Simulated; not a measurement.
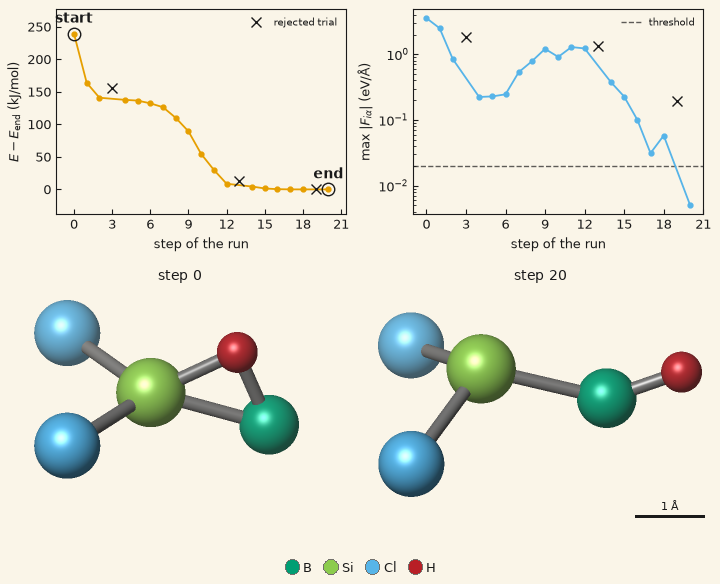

First and last geometry of a relaxation of BSiHCl2, with the history of the run. A ball-and-stick model, seen from a free direction.

The run was meant to prepare an end point of a later path (hydrogen shift) calculation, from a guessed geometry; whether the relaxed structure still is that end point isn't judged here.

Theory: UKS B3LYP/6-31G*. Set-up: collinear spin; force threshold 0.02 eV/Å; at most 50 steps.

Read the history and describe the run.

It converged. The energy falls by 239.5 kJ/mol in 17 accepted moves (20 points after the start). Largest force component: 3.6 eV/Å at the start, 0.0051 eV/Å at the end. The line search rejected the trial steps at points 3, 13, 19 of the run, counted from 0. The atom that moves furthest after the best rigid fit is the H atom (1.28 Å). Largest moves by element: H 1.28 Å, Si 0.60 Å, B 0.56 Å, Cl 0.36 Å. Near-neighbour distances that change, for instance: H–Si 1.440 → 2.945 Å, B–H 1.311 → 1.186 Å, B–Si 1.822 → 1.911 Å, Cl–Si 2.033 → 2.083 Å. Bonds break: H–Si (1.44 → 2.94 Å). Bond angles that change, for instance: Si–B–H 51.7° → 142.8°, B–Si–Cl 126.0° → 113.5°, Cl–Si–Cl 105.6° → 109.9°. Cost: 42 s on 2 threads of AMD EPYC 9R45 96-Core Processor (Zen 5), on a shared host, peak memory 0.24 GiB.

```
step  E − E(0), kJ/mol  largest force component, eV/Å      note
   0              0.00                         3.5588          
   1            -75.53                         2.4989          
   2            -98.48                         0.8466          
   3            -83.87                         1.8104  rejected
   4           -101.75                         0.2242          
   5           -102.89                         0.2287          
   6           -107.11                         0.2460          
   7           -113.08                         0.5336          
   8           -129.41                         0.7833          
   9           -150.20                         1.2103          
  10           -184.96                         0.9126          
  11           -209.52                         1.2902          
  12           -230.75                         1.2287          
  13           -226.79                         1.3447  rejected
  14           -235.05                         0.3765          
  15           -237.99                         0.2272          
  16           -239.08                         0.1007          
  17           -239.42                         0.0313          
  18           -239.45                         0.0580          
  19           -239.39                         0.1938  rejected
  20           -239.47                         0.0051
```
